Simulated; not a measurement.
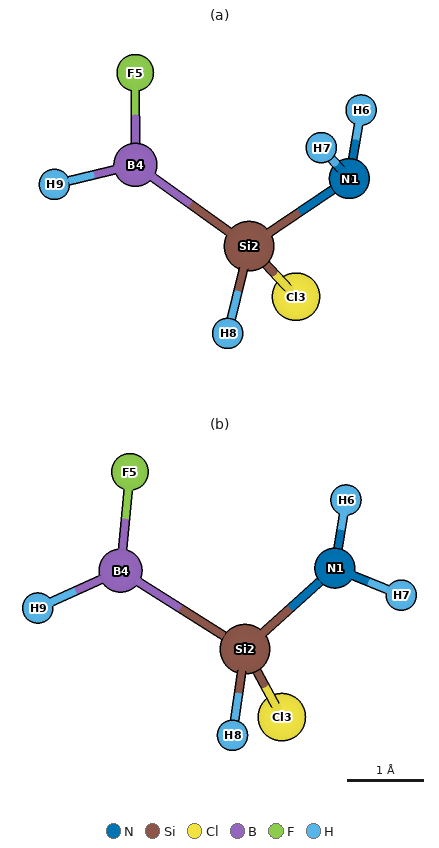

The structure of BSiNH₄ClF (coarse preliminary run) before (top) and after (bottom) a relaxation, at one scale.

Style: ball-and-stick. Shown at a tilt.

The start comes from a force field.

Method: RKS PBE-D4/def2-SVP. (force threshold 0.03 eV/Å; at most 200 steps)

Summarise the run.

Answer. Over 16 accepted moves (18 points after the start) the energy falls by 0.953 eV. Largest force component: 4.6 eV/Å at the start, 0.022 eV/Å at the end. The line search rejected the trial steps at points 3, 12 of the run, counted from 0. H7 moves most after the best rigid fit: 1.25 Å. By element the largest moves are H 1.25 Å, F 0.46 Å, N 0.33 Å, Cl 0.33 Å, B 0.25 Å, Si 0.23 Å. Near-neighbour distances that change, for instance: Si2–B4 1.864 → 2.030 Å, B4–F5 1.470 → 1.336 Å, N1–H6 1.116 → 1.024 Å, N1–Si2 1.782 → 1.731 Å. Among the angles between lasting bonds that change: Si2–N1–H7 107.9° → 121.1°, Si2–N1–H6 105.3° → 118.3°, Cl3–Si2–B4 108.3° → 98.9°. Among other motions, groups turn about Si2–B4 by about 40°.

A run of the calculation behind this (9 atoms in its input) took 65 s on 4 threads of AMD EPYC 7571. Command: `dft run in.yaml --threads 4 --pin off --events-out ev --progress --plain --max-ram 10444MiB`. The host was shared with other jobs. The program was a development build.
